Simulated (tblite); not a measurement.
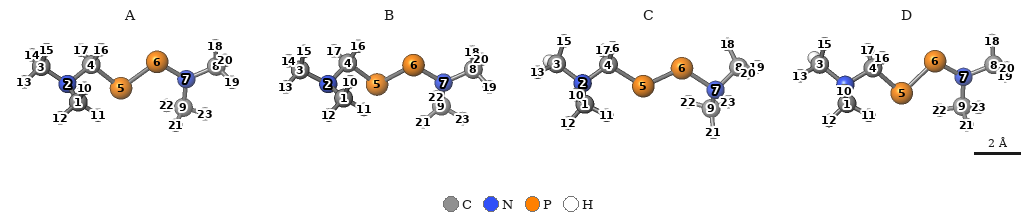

4 geometries from one relaxation of C5H14N2P2, in shuffled order. The picture is a ball-and-stick view, seen at a tilt.

Computed with GFN2-xTB geometry optimisation, gas phase (tblite 0.8.0). 

### Order the frames from highest to lowest energy.

C, D, A, B. They are steps 0, 30, 121, 204, at +259.8 kJ/mol, +15.2 kJ/mol, +3.32 kJ/mol relative to the last. The largest move after the best rigid fit is that of H10, 1.62 Å. By element the largest moves are H 1.62 Å, P 1.30 Å, C 0.85 Å, N 0.66 Å. Among the contacts that change: P6–N7 1.804 → 1.676 Å, P5–P6 1.963 → 2.041 Å, C4–H16 1.148 → 1.106 Å, C1–H12 1.130 → 1.089 Å. Bond angles that change, for instance: C4–P5–P6 125.1° → 95.8°, P5–P6–N7 124.4° → 104.6°, P6–N7–C8 105.1° → 119.3°. Groups turn about C4–P5 by about 65°, N2–C3 by about 35°, C1–N2 by about 20°. Over 204 geometry steps the energy falls by 259.8 kJ/mol.

The GFN2-xTB geometry optimisation behind this (23 atoms in its input) took 2.1 s of wall time on one thread of Arm Neoverse V1, with a peak memory of 0.18 GiB. The host was shared with other jobs.
